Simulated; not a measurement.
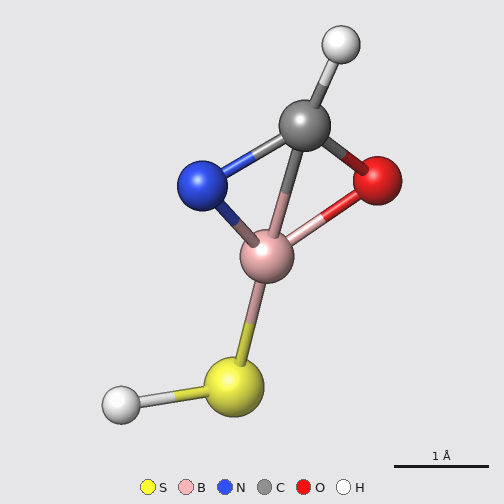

The picture shows the input geometry.

Input:

```yaml
crystal:
  periodic: [false, false, false]
  atoms:
    - {symbol: S, position_ang: [-1.775935, 1.210733, 0.373110]}
    - {symbol: B, position_ang: [-0.325408, 0.216943, 0.171324]}
    - {symbol: N, position_ang: [0.472456, -0.320510, -0.966786]}
    - {symbol: C, position_ang: [1.126012, -0.775755, 0.029710]}
    - {symbol: O, position_ang: [0.497300, -0.355104, 1.198126]}
    - {symbol: H, position_ang: [-1.957865, 1.346159, -0.951852]}
    - {symbol: H, position_ang: [2.024542, -1.390467, 0.100767]}
basis:
  gaussian: {orbitals: "6-31G*"}
hamiltonian: {xc: {name: PBE}}
correlation: {method: rpa}
md: {timestep: 1 fs, n_steps: 30, ensemble: nve, temperature: 1000, initial_velocities: maxwell_boltzmann, seed: 313}
```

Command:

```sh
dft run in.yaml --threads 2 --pin off --events-out ev --progress --plain --max-ram 4352MiB
```

Result:

```
Error: forces are implemented only for Hartree–Fock and Kohn–Sham states of molecules, for MP2, coupled cluster and FCI on these and for active spaces without a correction or with SC-NEVPT2: ask for no forces
```

The input was rejected before any iteration.

Run time: the run behind this (7 atoms in its input) lasted 0.05 s of wall time on 2 threads of Arm Neoverse V1. The host was shared, so the time is rough. The program was a development build.
